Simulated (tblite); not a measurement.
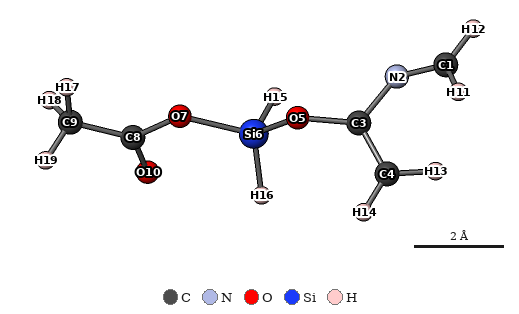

Figure 1. The input geometry (ball-and-stick view, seen at a tilt; atoms are numbered from 1 in the order of the input). Bond lengths as drawn: C–C 1.36 to 1.48 Å, C–H 1.07 to 1.13 Å, C–N 1.30 to 1.42 Å, C–O 1.29 to 1.39 Å, H–Si 1.47 to 1.49 Å and O–Si 1.74 to 1.76 Å.

**C5H9NO3Si: geometry relaxation (part 1 of 3)**

System: C5H9NO3Si.
Method: GFN2-xTB geometry optimisation, gas phase (tblite 0.8.0).

It belongs to a series of runs on one base structure; here: H on Si replaced by OCOCH3.

### Input
```
{"job": {"kind": "relax", "xc": "GFN2-xTB", "basis": "xTB"}, "charge": 0, "multiplicity": 1}
C     -3.073100     2.878400     0.934300
N     -2.353400     1.802400     0.860500
C     -1.534300     1.545400    -0.272500
C     -2.119000     1.816000    -1.470500
O     -0.238300     1.064300    -0.187600
Si     0.056100    -0.665900    -0.128300
O      1.744000    -0.985100     0.149900
C      2.347700    -2.208300    -0.092900
C      3.780400    -2.471100     0.148500
O      1.563300    -3.118600    -0.553500
H     -3.067500     3.579000     0.103600
H     -3.683300     3.027600     1.828500
H     -3.153600     2.184800    -1.368600
H     -1.614500     1.662300    -2.398200
H     -0.718000    -1.236600     1.010800
H     -0.458000    -1.348700    -1.321400
H      4.272800    -1.591700     0.665100
H      3.916700    -3.313500     0.884000
H      4.322200    -2.611200    -0.784000
```

The first line tells a small driver script what to run in tblite; the rest is the geometry in Å.

Launched with:
```bash
OMP_NUM_THREADS=1 python <driver script> task.json out
```

### Output
```
step      E/eV     max force
  0    -875.08174    5.944
  1    -875.46782    5.623
  2    -875.73400    1.296
  3    -875.85256    1.001
  4    -876.00496    1.239
  5    -876.04828    0.493
  6    -876.09430    0.663
  7    -876.14966    0.853
  8    -876.19946    0.894
  9    -876.24308    0.505
 10    -876.28243    0.451
 11    -876.31742    0.573
 12    -876.35408    0.594
 13    -876.38432    0.343
 14    -876.40750    0.385
 15    -876.42727    0.390
 16    -876.44658    0.404
 17    -876.46288    0.284
 18    -876.47438    0.254
 19    -876.48362    0.264
 20    -876.49270    0.304
 21    -876.50053    0.210
 22    -876.50630    0.146
 23    -876.51053    0.148
 24    -876.51472    0.153
 25    -876.51920    0.144
 26    -876.52357    0.162
 27    -876.52766    0.173
 28    -876.53119    0.170
 29    -876.53383    0.140
 30    -876.53566    0.100
 31    -876.53700    0.102
 32    -876.53829    0.093
 33    -876.53999    0.098
 34    -876.54227    0.120
 35    -876.54502    0.128
 36    -876.54778    0.117
 37    -876.55035    0.119
 38    -876.55304    0.125
 39    -876.55620    0.148
 40    -876.55946    0.117
 41    -876.56206    0.088
 42    -876.56390    0.099
 43    -876.56544    0.097
 44    -876.56703    0.086
 45    -876.56870    0.086
 46    -876.57040    0.097
 47    -876.57228    0.099
 48    -876.57455    0.136
 49    -876.57707    0.160
 50    -876.57982    0.161
 51    -876.58285    0.139
 52    -876.58607    0.108
 53    -876.58771    0.108
 54    -876.59009    0.115
 55    -876.59146    0.081
 56    -876.59243    0.073
 57    -876.59310    0.073
 58    -876.59378    0.081
 59    -876.59443    0.069
 60    -876.59513    0.087
 61    -876.59591    0.063
 62    -876.59676    0.057
 63    -876.59724    0.050
 64    -876.59779    0.054
 65    -876.59824    0.054
 66    -876.59866    0.053
 67    -876.59903    0.059
 68    -876.59936    0.048
 69    -876.59965    0.040
 70    -876.59992    0.044
 71    -876.60019    0.031
 72    -876.60045    0.036
 73    -876.60067    0.032
 74    -876.60087    0.032
 75    -876.60110    0.031
 76    -876.60137    0.038
 77    -876.60167    0.038
 78    -876.60197    0.038
 79    -876.60226    0.032
 80    -876.60261    0.044
 81    -876.60308    0.061
 82    -876.60368    0.060
 83    -876.60435    0.052
 84    -876.60498    0.049
 85    -876.60560    0.063
 86    -876.60637    0.074
 87    -876.60744    0.089
 88    -876.60891    0.108
 89    -876.61099    0.104
 90    -876.61327    0.137
 91    -876.61555    0.130
 92    -876.61723    0.165
 93    -876.61912    0.123
 94    -876.62102    0.153
 95    -876.62404    0.161
 96    -876.62610    0.168
 97    -876.62647    0.254
 98    -876.62718    0.180
 99    -876.62897    0.169
100    -876.62986    0.061
101    -876.63050    0.063
102    -876.63147    0.071
103    -876.63243    0.089
104    -876.63318    0.061
105    -876.63384    0.054
106    -876.63441    0.072
107    -876.63486    0.059
108    -876.63536    0.086
109    -876.63589    0.067
110    -876.63630    0.049
111    -876.63664    0.044
112    -876.63727    0.056
113    -876.63782    0.071
114    -876.63865    0.075
115    -876.63926    0.057
116    -876.63980    0.070
117    -876.64037    0.066
118    -876.64120    0.065
119    -876.64215    0.091
120    -876.64288    0.057
121    -876.64327    0.045
122    -876.64354    0.039
123    -876.64386    0.039
124    -876.64418    0.044
125    -876.64443    0.047
126    -876.64467    0.036
127    -876.64498    0.043
128    -876.64543    0.045
129    -876.64607    0.067
130    -876.64698    0.080
131    -876.64811    0.081
132    -876.64936    0.098
133    -876.65033    0.133
134    -876.65121    0.069
135    -876.65181    0.057
136    -876.65279    0.068
137    -876.65361    0.062
138    -876.65444    0.062
139    -876.65487    0.051
140    -876.65541    0.055
141    -876.65629    0.088
142    -876.65771    0.102
143    -876.65973    0.123
144    -876.66141    0.273
145    -876.66186    0.264
146    -876.66331    0.120
147    -876.66496    0.226
148    -876.66655    0.233
149    -876.66762    0.214
150    -876.67056    0.093
151    -876.67249    0.125
152    -876.67593    0.372
153    -876.67858    0.144
154    -876.68055    0.146
155    -876.68284    0.476
156    -876.68645    0.142
157    -876.68848    0.064
158    -876.69051    0.235
159    -876.69175    0.215
160    -876.69318    0.090
161    -876.69547    0.186
162    -876.69726    0.100
163    -876.69934    0.111
164    -876.70087    0.110
165    -876.70199    0.287
166    -876.70386    0.190
167    -876.70536    0.078
168    -876.70620    0.094
169    -876.70681    0.092
170    -876.70730    0.048
171    -876.70771    0.052
172    -876.70806    0.066
173    -876.70832    0.036
174    -876.70842    0.093
175    -876.70861    0.025
176    -876.70869    0.051
177    -876.70880    0.025
178    -876.70886    0.021
179    -876.70891    0.020
180    -876.70897    0.021
181    -876.70901    0.021
182    -876.70906    0.019
183    -876.70911    0.023
184    -876.70918    0.022
185    -876.70923    0.020
186    -876.70927    0.019
187    -876.70931    0.016
188    -876.70935    0.021
189    -876.70939    0.025
190    -876.70945    0.026
191    -876.70952    0.034
192    -876.70962    0.032
193    -876.70971    0.019
194    -876.70979    0.015
195    -876.70983    0.013
196    -876.70986    0.015
197    -876.70989    0.012
198    -876.70992    0.010
199    -876.70995    0.011
200    -876.70999    0.013
201    -876.71003    0.013
202    -876.71009    0.016
203    -876.71015    0.017
204    -876.71022    0.021
205    -876.71029    0.027
206    -876.71036    0.026
207    -876.71044    0.019
208    -876.71050    0.016
209    -876.71054    0.022
210    -876.71056    0.017
211    -876.71058    0.013
212    -876.71061    0.008
```

### Trajectory as extended XYZ (Å, eV, eV/Å), 25 of the 213 frames kept, from step=0 to step=212
```
19
Properties=species:S:1:pos:R:3:forces:R:3 step=0 energy=-875.08174
C    -3.0731    2.8784    0.9343    1.4740  -2.2670  -0.1140
N    -2.3534    1.8024    0.8605    0.1860   1.2480   0.4270
C    -1.5343    1.5454   -0.2725   -0.6080   0.6230  -1.0760
C    -2.1190    1.8160   -1.4705   -0.0420  -0.1310   1.5180
O    -0.2383    1.0643   -0.1876   -0.8360  -1.8830   0.5280
Si    0.0561   -0.6659   -0.1283    0.0890   0.7480   0.5380
O     1.7440   -0.9851    0.1499    0.3090  -0.8920  -0.4010
C     2.3477   -2.2083   -0.0929   -5.2680  -2.0490  -1.8390
C     3.7804   -2.4711    0.1485    0.9860   1.2950   1.8430
O     1.5633   -3.1186   -0.5535    3.2030   3.1770   1.7410
H    -3.0675    3.5790    0.1036   -0.1350   0.4320   0.3030
H    -3.6833    3.0276    1.8285    0.2290  -0.1380  -0.5600
H    -3.1536    2.1848   -1.3686    0.8640  -0.3000  -0.8340
H    -1.6145    1.6623   -2.3982   -0.1760  -0.0780  -0.1890
H    -0.7180   -1.2366    1.0108    0.5040   0.3400  -0.1970
H    -0.4580   -1.3487   -1.3214    0.3460   0.4000  -0.0550
H     4.2728   -1.5917    0.6651   -0.6200  -0.6420  -0.5800
H     3.9167   -3.3135    0.8840   -0.2870   0.5070  -1.1420
H     4.3222   -2.6112   -0.7840   -0.2180  -0.3870   0.0890
19
Properties=species:S:1:pos:R:3:forces:R:3 step=9 energy=-876.24308
C    -2.9459    2.8163    0.9613   -0.0570  -0.2250  -0.0290
N    -2.1904    1.8097    0.8971   -0.1360  -0.2060  -0.2620
C    -1.5132    1.4993   -0.2851    0.2660   0.2960   0.0400
C    -2.0740    1.7762   -1.4727    0.1280  -0.1900  -0.1170
O    -0.2954    0.8987   -0.0990   -0.2410  -0.2230  -0.2540
Si    0.0281   -0.7215   -0.0851   -0.1830   0.4710  -0.0010
O     1.6811   -0.9561    0.0828   -0.1210   0.0820   0.0290
C     2.2157   -2.1614   -0.1188   -0.0320   0.0410   0.0980
C     3.6850   -2.3252    0.1919   -0.0990  -0.1130  -0.1360
O     1.5735   -3.0956   -0.5220   -0.2090   0.1320   0.0160
H    -3.0406    3.5739    0.1787    0.0840   0.0170   0.0510
H    -3.6103    2.9115    1.8061    0.1920   0.0600   0.1970
H    -3.0689    2.2082   -1.5436    0.4400  -0.1060   0.1560
H    -1.6095    1.5594   -2.4222    0.0630  -0.2000   0.2560
H    -0.6166   -1.2472    1.1176    0.1150  -0.1340  -0.1470
H    -0.3481   -1.2454   -1.3897   -0.0790  -0.0790   0.0310
H     4.1650   -1.4721    0.6680   -0.2280  -0.1080  -0.1050
H     3.7780   -3.2339    0.7873    0.0050   0.1950   0.2510
H     4.1766   -2.5857   -0.7450    0.0940   0.2900  -0.0730
19
Properties=species:S:1:pos:R:3:forces:R:3 step=18 energy=-876.47438
C    -2.8909    2.7438    0.9975    0.1250   0.0640   0.0810
N    -2.1544    1.7346    0.8539   -0.0180  -0.0010  -0.0640
C    -1.4558    1.4635   -0.3133    0.1110   0.2070   0.0450
C    -1.9601    1.7034   -1.5252   -0.0210  -0.1360   0.0860
O    -0.2523    0.8683   -0.1143   -0.1550   0.0490   0.0030
Si   -0.0138   -0.7336   -0.1077   -0.0010  -0.0680  -0.0660
O     1.6305   -0.8768    0.0680    0.0070   0.0880  -0.1010
C     2.1008   -2.0994   -0.1211    0.0230  -0.0250   0.0740
C     3.5672   -2.2416    0.1750    0.0730  -0.0270   0.0170
O     1.3913   -3.0056   -0.4796    0.1660   0.0900   0.0980
H    -2.9748    3.5662    0.2817    0.0290  -0.0440  -0.0070
H    -3.4652    2.8386    1.9076    0.0170  -0.0830   0.0180
H    -2.9023    2.2213   -1.6091    0.1380  -0.1450  -0.1570
H    -1.4756    1.3334   -2.4114   -0.0440   0.1430   0.0580
H    -0.5531   -1.3512    1.0904   -0.1940  -0.0630  -0.0280
H    -0.3906   -1.2640   -1.4071   -0.1410  -0.0490   0.0080
H     3.9723   -1.3504    0.6437   -0.1030   0.0460  -0.0190
H     3.7086   -3.1006    0.8250    0.0060  -0.0480   0.0370
H     4.1085   -2.4404   -0.7462   -0.0190   0.0040  -0.0830
19
Properties=species:S:1:pos:R:3:forces:R:3 step=26 energy=-876.52357
C    -2.8531    2.7400    1.0319    0.1200   0.0070   0.0300
N    -2.1206    1.7334    0.8593   -0.0700  -0.0620  -0.1320
C    -1.4296    1.4719   -0.3112    0.0110   0.0260  -0.0290
C    -1.9238    1.6708   -1.5355    0.0130   0.0260   0.0220
O    -0.2408    0.8543   -0.1029   -0.0630   0.0570  -0.0590
Si   -0.0430   -0.7512   -0.1340   -0.0100   0.0090  -0.0270
O     1.6078   -0.8411    0.0149   -0.0100  -0.0740  -0.0300
C     2.0892   -2.0679   -0.1062   -0.0560  -0.1340   0.0620
C     3.5545   -2.2071    0.1808    0.0140   0.0760   0.0050
O     1.3793   -2.9920   -0.4112   -0.0060  -0.0440   0.0290
H    -2.9323    3.5718    0.3273   -0.0450  -0.0060   0.0450
H    -3.4202    2.7946    1.9507    0.0150   0.0380  -0.0380
H    -2.8648    2.1720   -1.6870    0.0860  -0.0590   0.0440
H    -1.4036    1.3149   -2.4083   -0.0220   0.0360   0.1250
H    -0.6389   -1.3995    1.0196   -0.0420  -0.0290   0.0670
H    -0.4928   -1.2990   -1.4008   -0.0180   0.0000  -0.0960
H     3.9255   -1.2990    0.6391    0.0990   0.0630   0.0260
H     3.7169   -3.0629    0.8347   -0.0290   0.0520  -0.0510
H     4.0805   -2.3946   -0.7535    0.0140   0.0190   0.0080
19
Properties=species:S:1:pos:R:3:forces:R:3 step=35 energy=-876.54502
C    -2.8189    2.7388    1.0512   -0.0120  -0.0130   0.0090
N    -2.1313    1.7067    0.8472    0.0510   0.0740  -0.0460
C    -1.4249    1.4631   -0.3176   -0.0560   0.0230  -0.0380
C    -1.9022    1.6752   -1.5437   -0.0120   0.0170  -0.0180
O    -0.2389    0.8369   -0.1197   -0.1170   0.0440   0.0180
Si   -0.0905   -0.7743   -0.1676    0.0520  -0.0200   0.0020
O     1.5540   -0.8792   -0.0192    0.0750  -0.0320  -0.0270
C     2.0787   -2.0921   -0.0783   -0.0460  -0.1110   0.0440
C     3.5548   -2.1629    0.1859    0.0060   0.0170  -0.0190
O     1.4059   -3.0618   -0.3164   -0.0500   0.0100  -0.0040
H    -2.8953    3.5962    0.3745    0.0820  -0.0840   0.0240
H    -3.3823    2.7917    1.9726    0.0030  -0.0140  -0.0170
H    -2.8512    2.1538   -1.7059    0.0790   0.0030   0.0090
H    -1.3488    1.3297   -2.3984   -0.0710   0.0410   0.0200
H    -0.7047   -1.4082    0.9848   -0.0520  -0.0390   0.0380
H    -0.5500   -1.3007   -1.4452    0.0290  -0.0160  -0.0100
H     3.9213   -1.2437    0.6294   -0.0210   0.0040   0.0380
H     3.7431   -3.0204    0.8292    0.0550   0.0790   0.0170
H     4.0715   -2.3395   -0.7552    0.0070   0.0180  -0.0400
19
Properties=species:S:1:pos:R:3:forces:R:3 step=44 energy=-876.56703
C    -2.7680    2.7326    1.0817   -0.0400  -0.0100  -0.0410
N    -2.1460    1.6712    0.8286    0.0400   0.0510  -0.0130
C    -1.4371    1.4457   -0.3385   -0.0340   0.0120  -0.0120
C    -1.8897    1.7062   -1.5646   -0.0040   0.0040   0.0060
O    -0.2686    0.7896   -0.1340   -0.0340   0.0400  -0.0530
Si   -0.1366   -0.8227   -0.1990   -0.0010  -0.0360  -0.0210
O     1.5007   -0.9657   -0.0582    0.0180   0.0160   0.0220
C     2.0624   -2.1672   -0.0278   -0.0190   0.0000   0.0640
C     3.5508   -2.1132    0.1862    0.0040   0.0320   0.0090
O     1.4232   -3.1765   -0.1594    0.0460   0.0280   0.0000
H    -2.7803    3.6152    0.4342    0.0350  -0.0400   0.0680
H    -3.3357    2.7787    2.0024    0.0300  -0.0020  -0.0710
H    -2.8234    2.2108   -1.7342    0.0590   0.0140   0.0560
H    -1.3349    1.3714   -2.4218   -0.0320   0.0230   0.0160
H    -0.8031   -1.4370    0.9350   -0.0140  -0.0730   0.0220
H    -0.5702   -1.3172   -1.4989    0.0010  -0.0640  -0.0030
H     3.8299   -1.1546    0.6105    0.0080   0.0370   0.0010
H     3.8673   -2.9227    0.8390   -0.0490  -0.0250  -0.0340
H     4.0494   -2.2355   -0.7735   -0.0120  -0.0080  -0.0170
```

Run time: the GFN2-xTB geometry optimisation behind this (19 atoms in its input) took 1.6 s on one thread of Arm Neoverse V2, with a peak memory of 0.18 GiB. The host was shared with other jobs, which can slow a run.
